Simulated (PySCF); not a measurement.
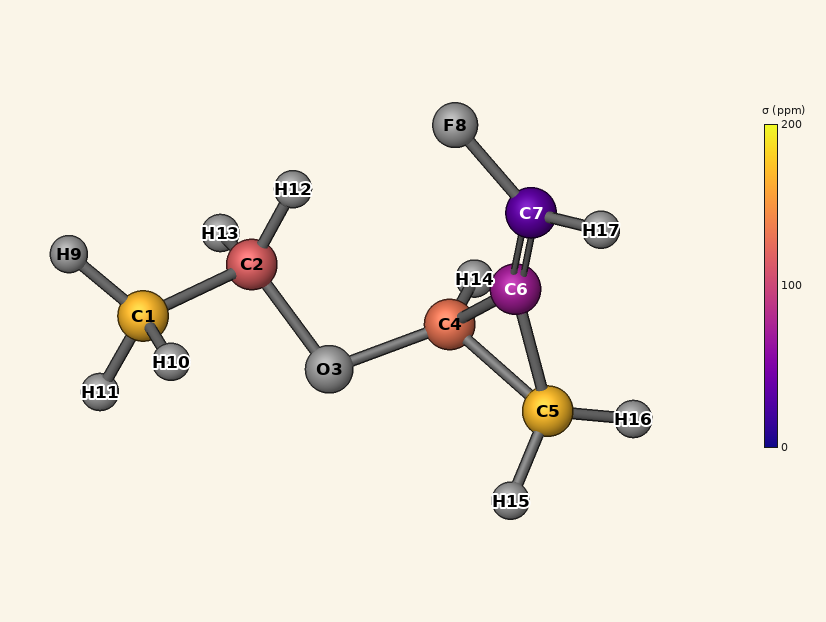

Atoms are coloured by their isotropic NMR shieldings (C only, the others grey). Geometry: a frame of a GFN2-xTB molecular-dynamics simulation, not a minimum. Method: GIAO PBE0/pcSseg-1 NMR shielding, non-relativistic, gas phase (PySCF 2.14.0).

Give the isotropic NMR shieldings of the C atoms atom by atom.

| atom | σ (ppm) |
| --- | --- |
| C1 | 170.2 |
| C2 | 118.4 |
| C4 | 131.8 |
| C5 | 171.3 |
| C6 | 72.5 |
| C7 | 35.0 |

Timing: the PBE0/pcSseg-1 NMR shielding run behind this (17 atoms in its input) took 62 s (wall time) on one thread (processor not recorded).
